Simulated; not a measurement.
Single-point calculation of Li2F

System: Li2F (P4₂/mnm, 6 atoms in the cell).
Method: DFT PBE, scalar-relativistic, plane waves, PAW, spin-polarised.

The structure was made by swapping elements on the sites of another compound; it need not be a known phase. It belongs to a series of runs on one base structure; here: anti-rutile type (P4_2/mnm, No. 136). Figures and captions count atoms from 1; the log counts them from 0 in places.

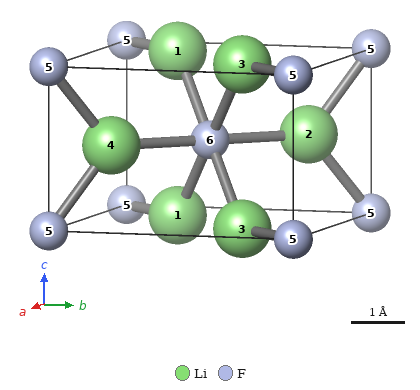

Figure 1. The structure (ball-and-stick view of the cell of the calculation, seen slightly off an axis; atoms are numbered from 1 in the order of the input).

Key numbers:

- outcome: converged
- space group (tolerance 0.01 Å): P4₂/mnm (136)
- electrons treated: 26
- free energy: −2439.9391 eV
- Fermi energy: 4.144 eV
- gap on the k-point mesh: none (metallic)
- net moment of the cell: 0.26 μB
- integrated absolute moment: 0.26 μB
- pressure: 1.79 GPa
- largest force (length of the vector): 0.119 eV/Å
- hardware: 1 thread of Arm Neoverse V1, 24 GiB of memory available, shared host
- wall time: 9.7 s
- peak memory: 0.34 GiB

Input file:
```yaml
crystal:
  lattice:
    - [4.8632708891, 0.0, 0.0]
    - [0.0, 4.8632708891, 0.0]
    - [0.0, 0.0, 3.1324376493]
  atoms:
    - { symbol: Li, position: [0.306, 0.306, 0.0] }
    - { symbol: Li, position: [0.194, 0.806, 0.5] }
    - { symbol: Li, position: [0.694, 0.694, 0.0] }
    - { symbol: Li, position: [0.806, 0.194, 0.5] }
    - { symbol: F, position: [0.0, 0.0, 0.0], spin: 1.0 }
    - { symbol: F, position: [0.5, 0.5, 0.5], spin: 1.0 }
basis:
  ecutwfc: 420
kpoints:
  mp_grid: { grid: [4, 4, 6] }
hamiltonian:
  xc: pbe
scf:
  occupations: { method: gaussian, width: 0.1 }
  lower_state_search: "off"
output:
  forces: true
  stress: true
  eigenvalues: true
  populations: true
magnetization:
  spin_polarized: true
```

Launched with:
```bash
dft run input.yaml --threads 1 --pin off --max-ram 2560MiB --backend cpu --events-out ev --progress --plain --runs-dir out
```

What the program printed:
```
Engine: dft, aarch64-unknown-linux-gnu
Pseudopotentials: kind: paw
Pseudopotential: Li, paw, valence charge 3, recommended cutoff 420 eV (normal), Li.paw
Pseudopotential: F, paw, valence charge 7, recommended cutoff 420 eV (normal), F.paw
Functional definition: PBE
  parameter kappa = 0.804
  parameter beta = 0.06672455060314922
  exchange = pbe_x(kappa = kappa, mu = beta*pi^2/3)
  correlation = pbe_c(beta = beta)
Crystal: 6 atoms, lattice volume = 74.087 Å³
Basis set: ecut = 420 eV, 1447 PW (Γ), exchange–correlation on 72×72×48 points (8 copies of the dense FFT grid, shifted against one another)
Bands: 20, of which v1, the nominal top of the filled ones, is band 13 counted from 1 (12 counted from 0)
Symmetry: 16 space group operations
Space group: P42/mnm (ITA 136), of the structure as read, at distance tolerance 4.2e-5 Å
Magnetic group: BNS 136.495 (UNI 1155), of the structure as read, at distance tolerance 4.2e-5 Å
k-points: 24 of 96
Non-local potential: Li, projectors of the file, l = 0: 3, l = 1: 2, l = 2: 1
Non-local potential: F, projectors of the file, l = 0: 2, l = 1: 2, l = 2: 1
PAW form: soft (Blöchl's): semilocal exchange-correlation on the pseudo side does not see the compensation charge
PAW one-centre angular grid: Li, 110 points (default); XC on 64 Gauss nodes
PAW one-centre angular grid: F, 110 points (default); XC on 64 Gauss nodes
Initial density: superposition of atomic densities (chi_scale 0.1, normalization cell, long waves kept (reshape's long-wave potential 0.02 eV rms))
Starting moments: Σ|m| = 2 μB on 2 of 6 sites
Initial wavefunctions: pseudopotential atomic-orbital guess
Functional: x = pbe(κ = 0.804, μ = 0.2195149727645171), c = pbe(β = 0.06672455060314922)
SCF iter   1: F=—  HF=-2441.819985 eV  |F-HF|=—  |Δ(HF+E_count)|=         —  Δρ=1.10e-1 (↑1.10e-1 ↓3.07e-2)  dr2=1.04e1  dr2_m=1.55e0  M=0.353 μB ∫|m|=0.560 μB  β_m=0.30  ethr=3.10e-3  ⟨swp⟩=5.3  Hψ=4247  notcnv=0
preconditioner: auto → Kerker (q_TF=auto, 2.291 Å⁻¹)  [metal: Δε(μ)=0.147 eV  Ē_g=9.456 eV  σ=0.100 eV  W_gap=0.49  n_scr=10 (ndim 8)  ℏωp=16.1 eV  f_vac=0.000  D(μ)=1.40/eV (n_scr^D=8)]
spin=Collinear: Kerker preconditioning applied to the charge; magnetization (m = ρ↑ − ρ↓) channel mixes plain (no charge-response kernel on spin).
SCF iter   2: F=—  HF=-2439.970312 eV  |F-HF|=—  |Δ(HF+E_count)|=    1.85e0  Δρ=5.58e-2 (↑5.58e-2 ↓3.06e-2)  dr2=1.54e0  dr2_m=1.01e0  M=0.244 μB ∫|m|=0.409 μB  β_m=0.30  ethr=3.10e-3  ⟨swp⟩=2.0  Hψ=2010  notcnv=0  defer=102
SCF iter   3: F=—  HF=-2439.851190 eV  |F-HF|=—  |Δ(HF+E_count)|=   1.19e-1  Δρ=3.41e-2 (↑3.13e-2 ↓3.41e-2)  dr2=4.07e-1  dr2_m=5.96e-1  M=0.222 μB ∫|m|=0.342 μB  β_m=0.30  ethr=3.10e-3  ⟨swp⟩=2.1  Hψ=1586  notcnv=0  defer=102
SCF iter   4: F=—  HF=-2439.817752 eV  |F-HF|=—  |Δ(HF+E_count)|=   3.34e-2  Δρ=2.53e-2 (↑2.04e-2 ↓2.53e-2)  dr2=3.61e-2  dr2_m=3.43e-1  M=0.209 μB ∫|m|=0.295 μB  β_m=0.30  ethr=1.57e-3  ⟨swp⟩=2.6  Hψ=1639  notcnv=0  defer=98
SCF iter   5: F=—  HF=-2439.871047 eV  |F-HF|=—  |Δ(HF+E_count)|=   5.33e-2  Δρ=1.71e-2 (↑1.68e-2 ↓1.71e-2)  dr2=1.17e-2  dr2_m=1.90e-1  M=0.208 μB ∫|m|=0.272 μB  β_m=0.30  ethr=1.39e-4  ⟨swp⟩=1.6  Hψ=1246  notcnv=0  defer=98
SCF iter   6: F=—  HF=-2439.905916 eV  |F-HF|=—  |Δ(HF+E_count)|=   3.49e-2  Δρ=1.36e-2 (↑1.36e-2 ↓1.13e-2)  dr2=3.85e-3  dr2_m=1.06e-1  M=0.205 μB ∫|m|=0.253 μB  β_m=0.30  ethr=4.51e-5  ⟨swp⟩=2.0  Hψ=1190  notcnv=0  defer=98
SCF iter   7: F=—  HF=-2439.919909 eV  |F-HF|=—  |Δ(HF+E_count)|=   1.40e-2  Δρ=9.39e-3 (↑9.37e-3 ↓9.39e-3)  dr2=4.14e-4  dr2_m=5.96e-2  M=0.206 μB ∫|m|=0.241 μB  β_m=0.30  ethr=1.48e-5  ⟨swp⟩=1.5  Hψ=1081  notcnv=0  defer=98
Mixer restart at iter 7: flushing history
spin-set hold released at iteration 7 (site moments contracting): the magnetisation degrees of freedom join the quasi-Newton model from the next iteration; the mixer history was flushed
SCF iter   8: F=—  HF=-2439.928249 eV  |F-HF|=—  |Δ(HF+E_count)|=   8.34e-3  Δρ=7.07e-3 (↑7.03e-3 ↓7.07e-3)  dr2=2.81e-4  dr2_m=3.37e-2  M=0.207 μB ∫|m|=0.233 μB  β_m=0.65  ethr=1.59e-6  ⟨swp⟩=2.0  Hψ=1287  notcnv=0  defer=98
SCF iter   9: F=—  HF=-2439.938934 eV  |F-HF|=—  |Δ(HF+E_count)|=   1.07e-2  Δρ=3.05e-4 (↑3.05e-4 ↓2.30e-4)  dr2=2.90e-5  dr2_m=4.46e-5  M=0.218 μB ∫|m|=0.220 μB  β_m=0.82  ethr=1.08e-6  ⟨swp⟩=2.6  Hψ=1640  notcnv=0  defer=98
SCF iter  10: F=—  HF=-2439.938975 eV  |F-HF|=—  |Δ(HF+E_count)|=   4.06e-5  Δρ=1.16e-4 (↑1.02e-4 ↓1.16e-4)  dr2=1.20e-5  dr2_m=5.87e-6  M=0.224 μB ∫|m|=0.226 μB  β_m=0.91  ethr=1.11e-7  ⟨swp⟩=2.3  Hψ=1549  notcnv=0  defer=98
SCF iter  11: F=—  HF=-2439.939009 eV  |F-HF|=—  |Δ(HF+E_count)|=   3.36e-5  Δρ=9.10e-5 (↑8.18e-5 ↓9.10e-5)  dr2=9.25e-6  dr2_m=2.07e-6  M=0.231 μB ∫|m|=0.233 μB  β_m=0.85  ethr=4.60e-8  ⟨swp⟩=2.0  Hψ=1250  notcnv=0  defer=98
SCF iter  12: F=—  HF=-2439.939023 eV  |F-HF|=—  |Δ(HF+E_count)|=   1.46e-5  Δρ=6.77e-5 (↑6.77e-5 ↓4.13e-5)  dr2=1.12e-6  dr2_m=1.89e-6  M=0.236 μB ∫|m|=0.237 μB  β_m=0.93  ethr=3.56e-8  ⟨swp⟩=2.0  Hψ=1221  notcnv=0  defer=98
SCF iter  13: F=—  HF=-2439.939064 eV  |F-HF|=—  |Δ(HF+E_count)|=   4.06e-5  Δρ=2.99e-5 (↑2.80e-5 ↓2.99e-5)  dr2=1.09e-7  dr2_m=5.56e-7  M=0.249 μB ∫|m|=0.251 μB  β_m=0.96  ethr=4.31e-9  ⟨swp⟩=2.6  Hψ=1536  notcnv=0  defer=98
SCF iter  14: F=—  HF=-2439.939076 eV  |F-HF|=—  |Δ(HF+E_count)|=   1.27e-5  Δρ=1.49e-5 (↑1.35e-5 ↓1.49e-5)  dr2=6.59e-8  dr2_m=1.29e-7  M=0.256 μB ∫|m|=0.258 μB  β_m=0.98  ethr=3.85e-10  ⟨swp⟩=9.5  Hψ=4902  notcnv=0
iter 15 did not close the SCF: its close was put off for a magnetic moment that had not settled (scf_convergence_deferred on its scf_iter line)
SCF iter  15: F=-2439.939080 eV  HF=-2439.939080 eV  |F-HF|=2.74e-10  |Δ(HF+E_count)|=   3.49e-6  Δρ=1.10e-6 (↑1.10e-6 ↓9.03e-7)  dr2=3.78e-9  dr2_m=1.10e-10  M=0.262 μB ∫|m|=0.264 μB  β_m=0.99  ethr=2.54e-10  ⟨swp⟩=6.5  Hψ=4081  notcnv=0
iter 16 did not close the SCF: its close was put off for a magnetic moment that had not settled (scf_convergence_deferred on its scf_iter line)
SCF iter  16: F=-2439.939080 eV  HF=-2439.939080 eV  |F-HF|=4.24e-10  |Δ(HF+E_count)|=  4.95e-10  Δρ=5.06e-7 (↑4.12e-7 ↓5.06e-7)  dr2=3.03e-10  dr2_m=8.10e-11  M=0.262 μB ∫|m|=0.264 μB  β_m=1.00  ethr=1.45e-11  ⟨swp⟩=1.0  Hψ=2358  notcnv=0
iter 17 did not close the SCF: its close was put off for a magnetic moment that had not settled (scf_convergence_deferred on its scf_iter line)
SCF iter  17: F=-2439.939080 eV  HF=-2439.939080 eV  |F-HF|=1.54e-10  |Δ(HF+E_count)|=  8.78e-10  Δρ=2.45e-7 (↑2.45e-7 ↓2.22e-7)  dr2=4.30e-12  dr2_m=3.63e-11  M=0.262 μB ∫|m|=0.264 μB  β_m=1.00  ethr=1.16e-12  ⟨swp⟩=1.0  Hψ=2684  notcnv=0
SCF iter  18: F=-2439.939080 eV  HF=-2439.939080 eV  |F-HF|=6.82e-12  |Δ(HF+E_count)|=  6.85e-10  Δρ=5.20e-8 (↑5.20e-8 ↓4.74e-8)  dr2=9.73e-14  dr2_m=1.66e-12  M=0.262 μB ∫|m|=0.264 μB  ethr=1.00e-12  ⟨swp⟩=1.0  Hψ=2587  notcnv=0
SCF 1 converged in 18 iterations: F = -2439.939080 eV  dr2 = 9.73e-14
  greatest PAW one-centre occupation: 1.000 electrons in one spin orbital (limit 2), on the Li atom at site 3 (counted from 0), in its partial waves of l = 0
```

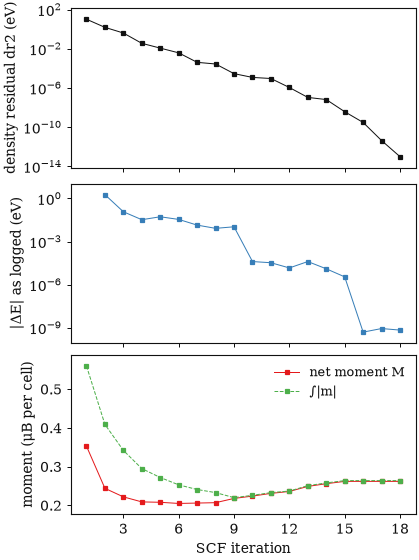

Figure 2. Convergence of the self-consistent field: density residual dr2, size of the energy change and magnetic moment against the SCF iteration. The residual falls at every step. The net moment goes from 0.4 to 0.3 μB per cell.

```
SCF converged after 18 iterations
Magnetization: 0.2622 μB (13.1311 up, 12.8689 down)
Absolute magnetization: 0.2640 μB (∫|ρ↑−ρ↓|, with the PAW one-centre terms)
Spin contamination: 0.0004 ħ² per cell (⟨S²⟩ above its minimum at these occupations)
Per-site moments (μB) at R_I (Å): [(0.007107514574279771, 0.8487211176427534), (0.007107514574279778, 0.8487211176427534), (0.007107514574279733, 0.8487211176427534), (0.007107514574279728, 0.8487211176427534), (0.01248518877831052, 0.8487211176427534), (0.012485188778310582, 0.8487211176427534)]
Free energy (F): -2439.939080 eV
Harris-Foulkes:  -2439.939080 eV  (|F-HF|=6.82e-12)
Internal energy: -2439.928646 eV  (E = F + TS)
E sigma→0 (E₀):  -2439.933863 eV
Entropy (-TS):   -0.010433 eV (-1.739 meV/atom)
Fermi energy:    4.144078 eV
--- Per-component energies (eV) ---
  E_band       = -463.603340
  E_kinetic    = 502.510014
  E_local      = -1941.073696  (includes V_loc(G=0)·N_el)
  E_nonlocal   = 13.608170
  E_hartree    = 702.498838
  E_xc         = -203.500129
  E_vxc        = -261.113022  (∫ρ·V_xc dr)
  E_paw        = -484.848533  (= ΣΔE_a)
  E_vpaw       = -182.536668  (= ΣTr[D̂ρ^β])
  E_aug_tail   = 0.004192  (compensation charges beyond the density's cutoff)
  E_ewald      = -1029.127502
  E_smearing   = -0.010433  (= −TS)
  E_closure    = -0.000000  (closes the sum)
  Σ components = -2439.939080   (vs F -2439.939080, Δ=0.00e0)
--- Forces (eV/Å), atoms counted from 1 ---
  atom   1  Li    -0.08381014    -0.08381014     0.00000000
  atom   2  Li     0.08381014    -0.08381014     0.00000000
  atom   3  Li     0.08381014     0.08381014     0.00000000
  atom   4  Li    -0.08381014     0.08381014     0.00000000
  atom   5  F      0.00000000    -0.00000000     0.00000000
  atom   6  F      0.00000000     0.00000000     0.00000000
  max |Σ_I F_I| component: 2.78e-17 eV/Å
--- Stress (GPa, compression-positive) ---
        4.763012       0.000000       0.000000
        0.000000       4.763012       0.000000
        0.000000       0.000000      -4.148437
  P = ⅓ Tr σ = 1.7925 GPa (17.925 kbar)
--- Band table (eV; the first three rows and the last of 48) ---
  k-point 0 ↑: bands = ["-43.0954", "-43.0568", "-43.0568", "-43.0525", "-21.5975", "-21.5839", "-3.4552", "-3.4552", "-3.1243", "-3.1243", "-3.0090", "-2.8294", "1.9164", "3.4167", "7.6529", "8.5744", "8.5744", "12.0653", "12.3342", "12.3342"]
  k-point 1 ↑: bands = ["-43.0908", "-43.0555", "-43.0555", "-43.0537", "-21.5792", "-21.5680", "-3.3957", "-3.3957", "-3.2871", "-3.1355", "-3.1355", "-3.1317", "2.3248", "3.8377", "8.1958", "8.4655", "8.4655", "10.6841", "12.4892", "12.5632"]
  k-point 2 ↑: bands = ["-43.0795", "-43.0581", "-43.0528", "-43.0528", "-21.5419", "-21.5361", "-3.7748", "-3.6822", "-3.2859", "-3.2859", "-3.1446", "-3.1446", "3.4289", "5.0995", "7.2729", "8.2368", "8.2368", "10.1128", "10.4799", "12.9669"]
  k-point 23 ↓: bands = ["-43.0552", "-43.0552", "-43.0417", "-43.0417", "-21.4982", "-21.4982", "-3.9326", "-3.9326", "-3.3344", "-3.3344", "-3.1549", "-3.1549", "5.4557", "5.4557", "7.7322", "7.7322", "8.3902", "8.3902", "12.1182", "12.1182"]
--- Löwdin populations: 6 sites ---
  site symbol       q [e]    m [muB]
     0     Li      2.5141     0.0397
     1     Li      2.5141     0.0397
     2     Li      2.5141     0.0397
     3     Li      2.5141     0.0397
     4      F      7.7552     0.0103
     5      F      7.7552     0.0103
  spilling = 0.016667 (of n_electrons = 26.000000)
```

File populations.tsv:
```
# site	symbol	l	j	q_up	q_dn
# orbitals = lowdin
# n_electrons = 26.000000
# spilling = 0.016667
0	Li	0_1S	-	0.983515	0.983216
0	Li	0_2S	-	0.293383	0.253944
1	Li	0_1S	-	0.983515	0.983216
1	Li	0_2S	-	0.293383	0.253944
2	Li	0_1S	-	0.983515	0.983216
2	Li	0_2S	-	0.293383	0.253944
3	Li	0_1S	-	0.983515	0.983216
3	Li	0_2S	-	0.293383	0.253944
4	F	0_2S	-	0.976620	0.974756
4	F	1_2P	-	2.906161	2.897677
5	F	0_2S	-	0.976620	0.974756
5	F	1_2P	-	2.906161	2.897677
```

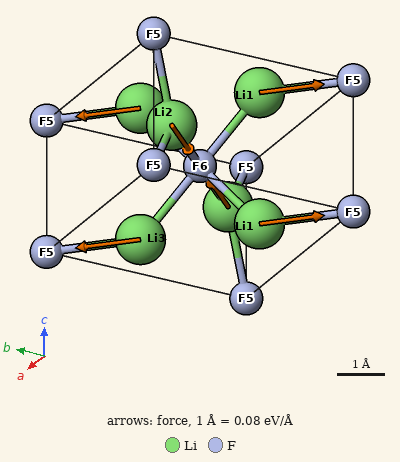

Figure 3. Forces on the atoms as orange arrows (ball-and-stick view of the cell of the calculation, seen at an oblique angle; atoms are numbered from 1 in the order of the input). The largest act on all 4 Li atoms (0.12 eV/Å). The geometry is not a stationary point of this energy.

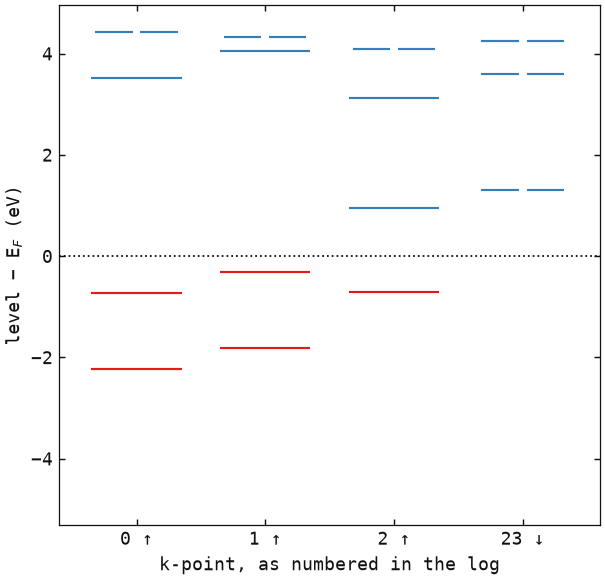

Figure 4. Kohn–Sham levels near the Fermi level (dotted) at the few k-points that the log prints; levels within 0.02 eV of each other stand side by side. The system is metallic on the full mesh.
